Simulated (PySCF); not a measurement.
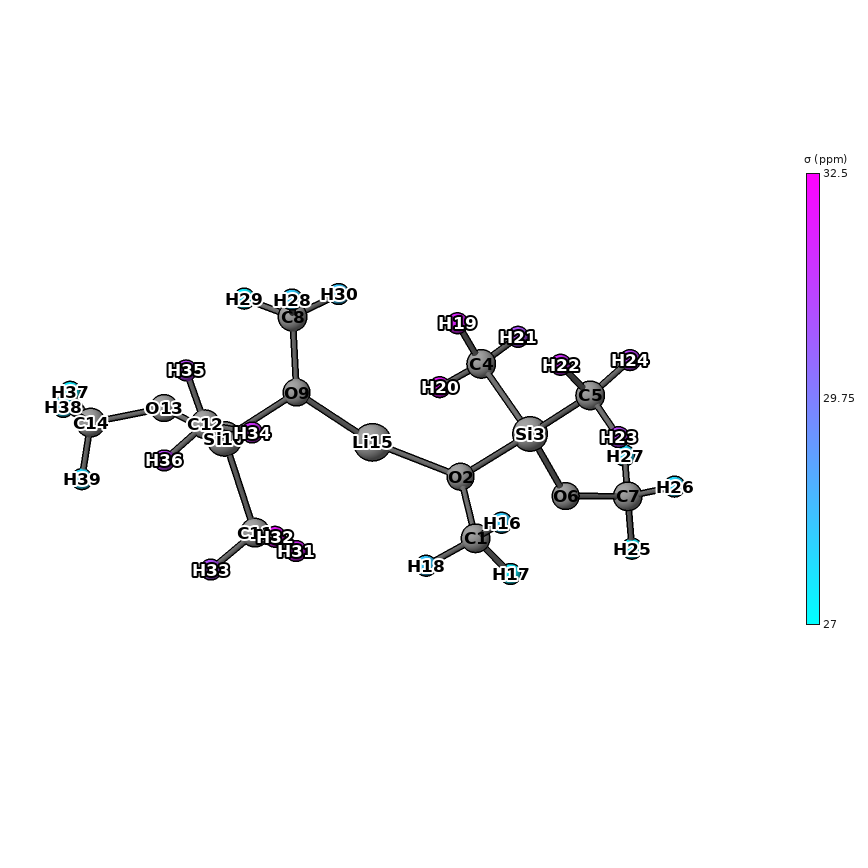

Atoms are coloured by their isotropic NMR shieldings (H only, the others grey). Charge +1, singlet. The computed structure is the end point of a GFN2-xTB optimisation. No frequency run is at hand to confirm it as a minimum. Method: GIAO PBE0/pcSseg-1 NMR shielding, non-relativistic, gas phase (PySCF 2.14.0).

Which H atom is the most shielded (lowest chemical shift)?

Answer. H20, H32 (32.01 to 32.05 ppm).

Which H atom is the least shielded (highest chemical shift)?

Answer. H17, H29 (27.40 ppm).

How wide is the range of H shifts?

Answer. 4.65 ppm.

List the isotropic NMR shieldings of the H atoms.

| atom | σ (ppm) |
| --- | --- |
| H16 | 28.09 |
| H17 | 27.40 |
| H18 | 28.20 |
| H19 | 31.75 |
| H20 | 32.05 |
| H21 | 30.79 |
| H22 | 31.50 |
| H23 | 31.02 |
| H24 | 31.08 |
| H25 | 27.44 |
| H26 | 27.80 |
| H27 | 27.83 |
| H28 | 28.09 |
| H29 | 27.40 |
| H30 | 28.22 |
| H31 | 31.74 |
| H32 | 32.01 |
| H33 | 30.79 |
| H34 | 31.49 |
| H35 | 31.02 |
| H36 | 31.08 |
| H37 | 27.44 |
| H38 | 27.79 |
| H39 | 27.82 |

The geometry is semi-empirical. Around Li, Si such bond lengths and angles can be off by a tenth of an ångström or more and by several degrees, and values that hang on the shape move with them.

The PBE0/pcSseg-1 NMR shielding run behind this (39 atoms in its input) took 41 s on one thread of Intel Xeon 6975P-C, with a peak memory of 0.79 GiB. The host was shared, so the time is rough.
